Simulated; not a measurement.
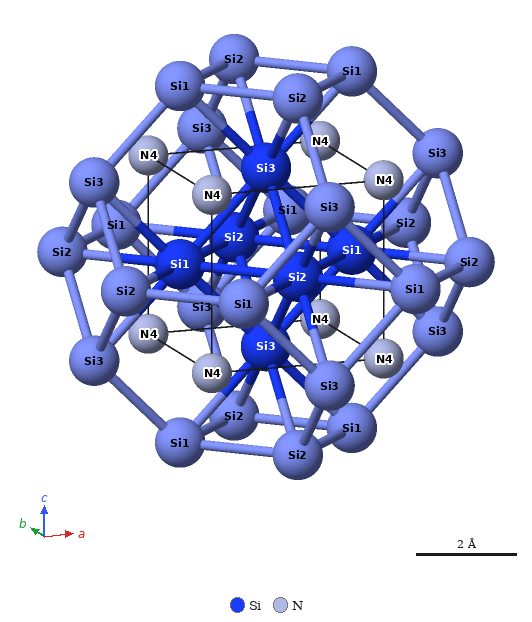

The structure as given in the input (ball-and-stick view of the cell of the calculation, seen slightly off an axis; neighbours outside the cell are drawn fainter; atoms are numbered from 1 in the order of the input).

**Si$_{3}$N: single-point calculation**

- system: Si$_{3}$N (4 atoms in the cell)
- method: DFT PBE, scalar-relativistic, plane waves, PAW, spin-polarised

The structure was made by swapping elements on the sites of another compound; it need not be a known phase. It belongs to a series of runs on one base structure; here: Cu3Au (L1_2) type (Pm-3m, No. 221). Figures and captions count atoms from 1; the log counts them from 0 in places.

**Input**
```yaml
crystal:
  lattice:
    - [3.6975029066, 0.0, 0.0]
    - [0.0, 3.6975029066, 0.0]
    - [0.0, 0.0, 3.6975029066]
  atoms:
    - { symbol: Si, position: [0.0, 0.5, 0.5] }
    - { symbol: Si, position: [0.5, 0.0, 0.5] }
    - { symbol: Si, position: [0.5, 0.5, 0.0] }
    - { symbol: "N", position: [0.0, 0.0, 0.0], spin: 1.0 }
basis:
  ecutwfc: 420
kpoints:
  mp_grid: { grid: [6, 6, 6] }
hamiltonian:
  xc: pbe
scf:
  occupations: { method: gaussian, width: 0.1 }
  lower_state_search: "off"
output:
  forces: true
  stress: true
  eigenvalues: true
  populations: true
magnetization:
  spin_polarized: true
```

Launch command:
```bash
dft run input.yaml --threads 1 --pin off --max-ram 2560MiB --backend cpu --events-out ev --progress --plain --runs-dir out
```

**What the program printed**
```
Engine: dft, x86_64-unknown-linux-gnu
Pseudopotentials: kind: paw
Pseudopotential: Si, paw, valence charge 4, recommended cutoff 420 eV (normal), Si.paw
Pseudopotential: N, paw, valence charge 5, recommended cutoff 420 eV (normal), N.paw
Functional definition: PBE
  parameter kappa = 0.804
  parameter beta = 0.06672455060314922
  exchange = pbe_x(kappa = kappa, mu = beta*pi^2/3)
  correlation = pbe_c(beta = beta)
Crystal: 4 atoms, lattice volume = 50.551 Å³
Basis set: ecut = 420 eV, 1021 PW (Γ), exchange–correlation on 50×50×50 points (8 copies of the dense FFT grid, shifted against one another)
Bands: 13, of which v1, the nominal top of the filled ones, is band 9 counted from 1 (8 counted from 0)
Symmetry: 48 space group operations
Space group: Pm-3m (ITA 221), of the structure as read, at distance tolerance 3.7e-5 Å
Magnetic group: BNS 221.92 (UNI 1594), of the structure as read, at distance tolerance 3.7e-5 Å
k-points: 20 of 216
Non-local potential: Si, projectors of the file, l = 0: 2, l = 1: 2, l = 2: 2
Non-local potential: N, projectors of the file, l = 0: 2, l = 1: 2, l = 2: 1
PAW form: soft (Blöchl's): semilocal exchange-correlation on the pseudo side does not see the compensation charge
PAW one-centre angular grid: Si, 110 points (default); XC on 64 Gauss nodes
PAW one-centre angular grid: N, 110 points (default); XC on 64 Gauss nodes
Initial density: superposition of atomic densities (chi_scale 0.1, normalization cell, long waves kept (reshape's long-wave potential 0.02 eV rms))
Starting moments: Σ|m| = 1 μB on 1 of 4 sites
Initial wavefunctions: pseudopotential atomic-orbital guess
Functional: x = pbe(κ = 0.804, μ = 0.2195149727645171), c = pbe(β = 0.06672455060314922)
SCF iter   1: F=—  HF=-2286.708091 eV  |F-HF|=—  |Δ(HF+E_count)|=         —  Δρ=2.60e-2 (↑2.60e-2 ↓1.92e-2)  dr2=5.95e-1  dr2_m=1.40e-1  M=0.414 μB ∫|m|=0.510 μB  β_m=0.30  ethr=3.10e-3  ⟨swp⟩=5.7  Hψ=3187  notcnv=0
preconditioner: auto → none  [metal: Δε(μ)=0.064 eV  Ē_g=8.720 eV  σ=0.100 eV  W_gap=0.34  n_scr=6 (ndim 8)  ℏωp=21.5 eV  f_vac=0.000  D(μ)=2.35/eV (n_scr^D=18)  sad-step TF]
SCF iter   2: F=—  HF=-2286.682470 eV  |F-HF|=—  |Δ(HF+E_count)|=   2.56e-2  Δρ=1.93e-2 (↑1.93e-2 ↓1.81e-2)  dr2=3.32e-1  dr2_m=1.03e-1  M=0.324 μB ∫|m|=0.436 μB  β_m=0.30  ethr=3.10e-3  ⟨swp⟩=1.0  Hψ=840  notcnv=0
SCF iter   3: F=—  HF=-2286.627846 eV  |F-HF|=—  |Δ(HF+E_count)|=   5.46e-2  Δρ=1.81e-2 (↑1.81e-2 ↓7.28e-3)  dr2=1.26e-1  dr2_m=7.07e-2  M=0.297 μB ∫|m|=0.394 μB  β_m=0.30  ethr=1.96e-3  ⟨swp⟩=2.5  Hψ=979  notcnv=0
SCF iter   4: F=—  HF=-2286.630168 eV  |F-HF|=—  |Δ(HF+E_count)|=   2.32e-3  Δρ=1.09e-2 (↑1.05e-2 ↓1.09e-2)  dr2=7.90e-4  dr2_m=5.32e-2  M=0.226 μB ∫|m|=0.335 μB  β_m=0.30  ethr=7.40e-4  ⟨swp⟩=2.2  Hψ=813  notcnv=0  defer=7
SCF iter   5: F=—  HF=-2286.646899 eV  |F-HF|=—  |Δ(HF+E_count)|=   1.67e-2  Δρ=9.53e-3 (↑8.90e-3 ↓9.53e-3)  dr2=3.93e-4  dr2_m=3.93e-2  M=0.185 μB ∫|m|=0.290 μB  β_m=0.30  ethr=4.65e-6  ⟨swp⟩=2.2  Hψ=992  notcnv=0  defer=9
SCF iter   6: F=—  HF=-2286.658764 eV  |F-HF|=—  |Δ(HF+E_count)|=   1.19e-2  Δρ=7.88e-3 (↑7.88e-3 ↓7.66e-3)  dr2=4.34e-5  dr2_m=2.80e-2  M=0.159 μB ∫|m|=0.255 μB  β_m=0.30  ethr=2.31e-6  ⟨swp⟩=2.1  Hψ=856  notcnv=0  defer=9
SCF iter   7: F=—  HF=-2286.667048 eV  |F-HF|=—  |Δ(HF+E_count)|=   8.28e-3  Δρ=6.69e-3 (↑6.40e-3 ↓6.69e-3)  dr2=1.00e-4  dr2_m=1.99e-2  M=0.139 μB ∫|m|=0.224 μB  β_m=0.30  ethr=2.55e-7  ⟨swp⟩=2.3  Hψ=917  notcnv=0  defer=9
SCF iter   8: F=—  HF=-2286.672791 eV  |F-HF|=—  |Δ(HF+E_count)|=   5.74e-3  Δρ=5.60e-3 (↑5.37e-3 ↓5.60e-3)  dr2=5.62e-5  dr2_m=1.40e-2  M=0.125 μB ∫|m|=0.198 μB  β_m=0.30  ethr=2.55e-7  ⟨swp⟩=2.2  Hψ=889  notcnv=0  defer=9
SCF iter   9: F=—  HF=-2286.676824 eV  |F-HF|=—  |Δ(HF+E_count)|=   4.03e-3  Δρ=4.90e-3 (↑4.37e-3 ↓4.90e-3)  dr2=2.81e-4  dr2_m=9.97e-3  M=0.112 μB ∫|m|=0.175 μB  β_m=0.30  ethr=2.55e-7  ⟨swp⟩=2.0  Hψ=885  notcnv=0  defer=9
Mixer restart at iter 9: flushing history
spin-set hold released at iteration 9 (site moments contracting): the magnetisation degrees of freedom join the quasi-Newton model from the next iteration; the mixer history was flushed
SCF iter  10: F=—  HF=-2286.679624 eV  |F-HF|=—  |Δ(HF+E_count)|=   2.80e-3  Δρ=4.09e-3 (↑4.09e-3 ↓3.73e-3)  dr2=9.80e-5  dr2_m=7.09e-3  M=0.102 μB ∫|m|=0.156 μB  β_m=0.62  ethr=2.55e-7  ⟨swp⟩=2.3  Hψ=889  notcnv=0  defer=9
SCF iter  11: F=—  HF=-2286.690831 eV  |F-HF|=—  |Δ(HF+E_count)|=   1.12e-2  Δρ=5.28e-3 (↑1.54e-3 ↓5.28e-3)  dr2=3.37e-2  dr2_m=1.76e-3  M=0.055 μB ∫|m|=0.083 μB  β_m=0.17  ethr=2.55e-7  ⟨swp⟩=3.5  Hψ=1239  notcnv=0  defer=9  recentre
SCF iter  12: F=—  HF=-2286.684043 eV  |F-HF|=—  |Δ(HF+E_count)|=   6.79e-3  Δρ=2.62e-3 (↑2.62e-3 ↓2.49e-3)  dr2=1.44e-5  dr2_m=3.01e-3  M=0.076 μB ∫|m|=0.111 μB  β_m=0.48  ethr=2.55e-7  ⟨swp⟩=3.2  Hψ=1254  notcnv=0  defer=7
SCF iter  13: F=—  HF=-2286.687665 eV  |F-HF|=—  |Δ(HF+E_count)|=   3.62e-3  Δρ=3.92e-4 (↑3.92e-4 ↓2.46e-4)  dr2=2.88e-5  dr2_m=4.55e-5  M=0.011 μB ∫|m|=0.016 μB  β_m=0.74  ethr=8.46e-8  ⟨swp⟩=3.1  Hψ=1295  notcnv=0  defer=8
SCF iter  14: F=—  HF=-2286.687734 eV  |F-HF|=—  |Δ(HF+E_count)|=   6.82e-5  Δρ=7.80e-5 (↑7.80e-5 ↓6.32e-5)  dr2=6.30e-7  dr2_m=2.15e-6  M=-0.001 μB ∫|m|=0.002 μB  β_m=0.84  ethr=8.46e-8  ⟨swp⟩=2.2  Hψ=933  notcnv=0  defer=8
SCF iter  15: F=—  HF=-2286.687738 eV  |F-HF|=—  |Δ(HF+E_count)|=   4.31e-6  Δρ=2.32e-5 (↑2.32e-5 ↓9.75e-6)  dr2=2.63e-7  dr2_m=1.24e-7  M=-0.000 μB ∫|m|=0.000 μB  β_m=0.81  ethr=3.71e-9  ⟨swp⟩=2.0  Hψ=867  notcnv=0  defer=8
iter 16 did not close the SCF: its close was put off for a magnetic moment that had not settled (scf_convergence_deferred on its scf_iter line)
SCF iter  16: F=-2286.687738 eV  HF=-2286.687738 eV  |F-HF|=3.85e-9  |Δ(HF+E_count)|=   1.52e-7  Δρ=3.92e-6 (↑3.85e-6 ↓3.92e-6)  dr2=7.06e-9  dr2_m=5.77e-9  M=-0.000 μB ∫|m|=0.000 μB  β_m=0.87  ethr=5.88e-10  ⟨swp⟩=3.1  Hψ=2101  notcnv=0
iter 17 did not close the SCF: its close was put off for a magnetic moment that had not settled (scf_convergence_deferred on its scf_iter line)
SCF iter  17: F=-2286.687738 eV  HF=-2286.687738 eV  |F-HF|=3.92e-10  |Δ(HF+E_count)|=   9.19e-9  Δρ=1.26e-6 (↑1.26e-6 ↓7.22e-7)  dr2=2.16e-10  dr2_m=4.55e-10  M=0.000 μB ∫|m|=0.000 μB  β_m=0.94  ethr=4.15e-11  ⟨swp⟩=1.5  Hψ=1554  notcnv=0
SCF iter  18: F=-2286.687738 eV  HF=-2286.687738 eV  |F-HF|=1.68e-11  |Δ(HF+E_count)|=   1.03e-9  Δρ=1.50e-7 (↑1.19e-7 ↓1.50e-7)  dr2=2.26e-12  dr2_m=8.13e-12  M=-0.000 μB ∫|m|=0.000 μB  ethr=1.27e-12  ⟨swp⟩=1.0  Hψ=1564  notcnv=0
WARN: the starting moments were not kept: the SCF closed with an absolute magnetisation of 5.5e-6 μB, where they sum to 1 μB in size (1 site). That is at most 0.1 of that sum. Measured as dr2_m measures the in/out step, that magnetisation stands 2.1e-12 eV from none, at or under the dr2_threshold of 1.0e-7 eV: it is no larger than a step whose dr2_m would equal this threshold. The system may hold no moment; this SCF shows only that its start led to no more than that. To try another start: raise the starting moments (crystal.atoms[].spin, magnetization.per_species, magnetization.initial_magnetization, or on a non-collinear deck that types none of these the spinor_matrix: blocks that start its atoms; where the total moment is fixed, keep their sum and leave initial_magnetization as it is; typed ones take the place of any that the run laid by itself, positive ones on a crystal's lanthanoids without a Hubbard term where scf.initial_density.shell_occupations: [] is typed) or, if the notice of its spin-set hold's release reads "site moments contracting" or "site moments show no strong build", lengthen the hold (scf.mixing.spin_hold: { on: { confirm: 4 } }). Each may lead to a state that holds a moment. A second SCF, from the converged charge density, with the starting moments and any scf.initial_density.shell_occupations laid on it anew, would have followed, and was not run: the deck does not ask for one (magnetization.retry_lost_moments is false, the default). To let it run, set magnetization.retry_lost_moments: true and run the deck again, where that key's refused combinations let it; where memory then withholds it, that run's warning says so.
SCF 1 converged in 18 iterations: F = -2286.687738 eV  dr2 = 2.26e-12
  greatest PAW one-centre occupation: 0.847 electrons in one spin orbital (limit 2), on the N atom at site 3 (counted from 0), in its partial waves of l = 0
```

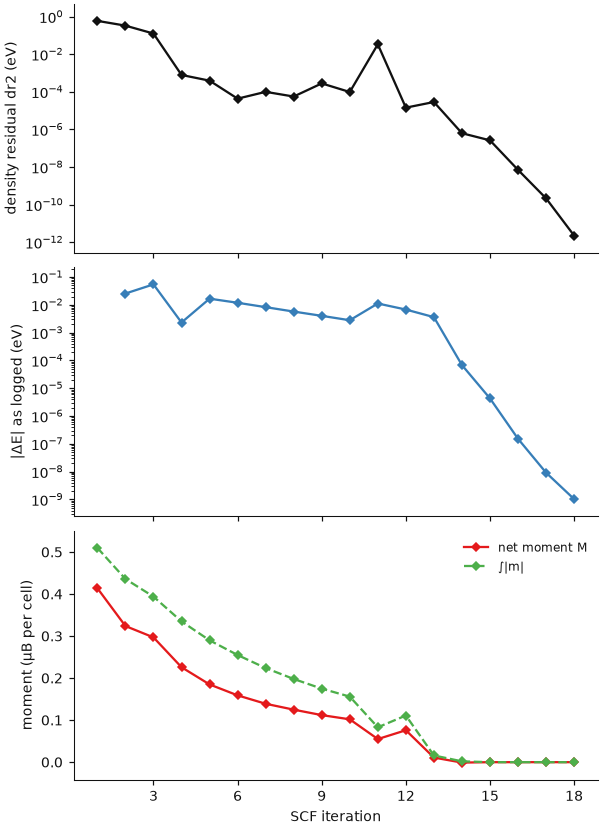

Convergence of the self-consistent field: density residual dr2, size of the energy change and magnetic moment against the SCF iteration. The residual falls unevenly and jumps up by a factor of two or more 4 times on the way down. The net moment goes from 0.4 to 0.0 μB per cell, and ∫|m| falls to zero.

```
SCF converged after 18 iterations
Magnetization: -0.0000 μB (8.5000 up, 8.5000 down)
Absolute magnetization: 0.0000 μB (∫|ρ↑−ρ↓|, with the PAW one-centre terms)
Spin contamination: 0.0000 ħ² per cell (⟨S²⟩ above its minimum at these occupations)
Per-site moments (μB) at R_I (Å): [(-6.957500856510816e-7, 1.078493368719455), (-6.957500855789218e-7, 1.078493368719455), (-6.957500856771678e-7, 1.078493368719455), (8.050768796465775e-7, 1.078493368719455)]
Free energy (F): -2286.687738 eV
Harris-Foulkes:  -2286.687738 eV  (|F-HF|=1.68e-11)
Internal energy: -2286.678082 eV  (E = F + TS)
E sigma→0 (E₀):  -2286.682910 eV
Entropy (-TS):   -0.009656 eV (-2.414 meV/atom)
Fermi energy:    10.431262 eV
--- Per-component energies (eV) ---
  E_band       = 71.591749
  E_kinetic    = 245.217166
  E_local      = -180.803777  (includes V_loc(G=0)·N_el)
  E_nonlocal   = 123.535864
  E_hartree    = 61.940370
  E_xc         = -226.515618
  E_vxc        = -217.625705  (∫ρ·V_xc dr)
  E_paw        = -1661.733015  (= ΣΔE_a)
  E_vpaw       = -22.612622  (= ΣTr[D̂ρ^β])
  E_aug_tail   = 0.000099  (compensation charges beyond the density's cutoff)
  E_ewald      = -648.319172
  E_smearing   = -0.009656  (= −TS)
  E_closure    = 0.000000  (closes the sum)
  Σ components = -2286.687738   (vs F -2286.687738, Δ=0.00e0)
--- Forces (eV/Å), atoms counted from 1 ---
  atom   1  Si     0.00000000     0.00000000     0.00000000
  atom   2  Si     0.00000000    -0.00000000     0.00000000
  atom   3  Si     0.00000000    -0.00000000     0.00000000
  atom   4  N     -0.00000000     0.00000000     0.00000000
  max |Σ_I F_I| component: 6.57e-31 eV/Å
--- Stress (GPa, compression-positive) ---
       -0.114491       0.000000       0.000000
        0.000000      -0.114491       0.000000
        0.000000       0.000000      -0.114491
  P = ⅓ Tr σ = -0.1145 GPa (-1.145 kbar)
--- Band table (eV; the first three rows and the last of 40) ---
  k-point 0 ↑: bands = ["-5.6629", "0.2849", "4.9196", "4.9196", "4.9196", "6.9889", "6.9889", "10.8341", "10.8341", "10.8341", "13.9694", "14.9493", "14.9493"]
  k-point 1 ↑: bands = ["-5.4367", "-0.0882", "3.7636", "5.1693", "5.1693", "7.2600", "8.9309", "9.9253", "10.3238", "10.3238", "13.6083", "13.8029", "13.8029"]
  k-point 2 ↑: bands = ["-4.8328", "-1.1793", "3.1740", "5.8915", "5.8915", "8.0405", "8.4458", "8.9088", "8.9088", "11.5459", "12.0388", "13.4038", "13.4038"]
  k-point 19 ↓: bands = ["-3.1537", "2.8609", "3.1965", "3.1965", "3.1965", "3.5284", "3.5284", "3.5284", "13.1178", "13.1178", "13.1178", "18.3838", "20.4679"]
--- Löwdin populations: 4 sites ---
  site symbol       q [e]    m [muB]
     0     Si      3.6601    -0.0000
     1     Si      3.6601    -0.0000
     2     Si      3.6601    -0.0000
     3      N      5.6799     0.0000
  spilling = 0.019987 (of n_electrons = 17.000000)
```

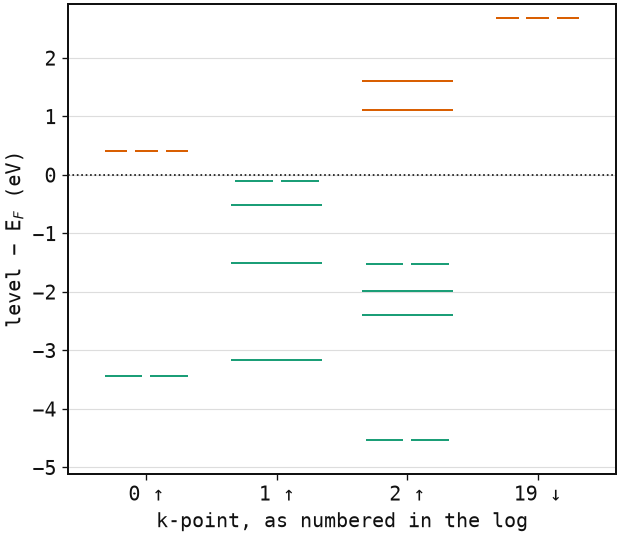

Kohn–Sham levels near the Fermi level (dotted) at the few k-points that the log prints; levels within 0.02 eV of each other stand side by side. The system is metallic on the full mesh.

**Summary**

- outcome: converged
- space group (tolerance 0.01 Å): Pm-3m (221)
- electrons treated: 17
- free energy: −2286.6877 eV
- Fermi energy: 10.431 eV
- gap on the k-point mesh: none (metallic)
- net moment of the cell: 0.00 μB
- integrated absolute moment: 0.00 μB
- pressure: −0.11 GPa
- largest force (length of the vector): under 0.001 eV/Å
- hardware: 1 thread of Intel Xeon @ 2.90GHz (Ice Lake), 192 GiB of memory available, shared host
- wall time: 3.7 s
- peak memory: 0.34 GiB

Warnings of the run: some starting moments were not kept.
